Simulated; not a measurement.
Single-point calculation, with input and output: SiHF (charge +1)

SiHF, charge +1, multiplicity 2, computed with HF/3-21G, UHF.

The geometry is that of the parent species in another charge or spin state. The geometry comes from this level: PBE0-D4/def2-TZVP.

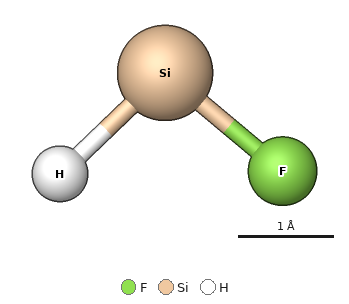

Figure 1. The structure as given in the input (ball-and-stick view, seen on its broad side). Bond lengths as drawn: F–Si 1.61 Å and H–Si 1.54 Å.

## Input
```yaml
crystal:
  periodic: [false, false, false]
  atoms:
    - {symbol: F, position_ang: [-1.090200, 0.024400, -0.602300]}
    - {symbol: Si, position_ang: [0.186800, 0.629400, 0.173800]}
    - {symbol: H, position_ang: [0.892400, -0.718600, 0.415300]}
basis:
  gaussian: {orbitals: 3-21G.json}
total_charge: 1
magnetization: {spin_polarized: true, initial_magnetization: 1}
accuracy: high
hamiltonian: {xc: hf}
output: {orbitals: {seedname: orbitals}}
```

Run on 1 thread of Arm Neoverse V1, 112 GiB of memory available, shared host.

Command:
```bash
dft run molecule.yaml --threads 1 --pin off --max-ram 3480MiB --events-out events.jsonl --progress --plain --runs-dir runs
```

## Output
```
Functional definition: HF
  name "HF"
  exchange = exact_x
  correlation = 0
466 factors; integrals over basis functions are off by at most 4.4e-9 eV
mean field evaluation 1: about -10512.2984 eV, gradient 4.4e1 eV
mean field evaluation 2: about -10512.2971 eV, gradient 4.4e1 eV
mean field evaluation 4: about -10518.6159 eV, gradient 2.5e0 eV
mean field evaluation 8: about -10518.6876 eV, gradient 2.8e-3 eV
mean field evaluation 16: about -10514.8798 eV, gradient 6.0e0 eV
mean field evaluation 32: about -10512.4346 eV, gradient 4.4e0 eV
mean field -10518.68758057 eV, -386.5546387633 hartree, gradient 4.6e-8 eV, S^2 0.771445; 1 other end points of the search recorded, 0 dependent functions left out
reference -10518.68758057 eV, -386.5546387633 hartree; 12, 11 occupied and 12, 13 virtual orbitals, 466 factors
Total energy: -10518.68758057 eV, -386.5546387633 hartree
```

## Results in brief

```json
{"quantity": "outcome", "value": "converged"}
{"quantity": "total energy", "value": "−386.554639 hartree"}
{"quantity": "basis functions", "value": "24"}
{"quantity": "⟨S²⟩", "value": "0.771"}
{"quantity": "SCF solution under orbital rotations", "value": "stable"}
{"quantity": "HOMO (either spin)", "value": "−19.52 eV"}
{"quantity": "LUMO (either spin)", "value": "−8.32 eV"}
{"quantity": "peak memory", "value": "0.082 GiB"}
```

Timing: the run behind this (3 atoms in its input) took 0.22 s on one thread of Arm Neoverse V1. The machine was shared with other jobs. The program was a development build.
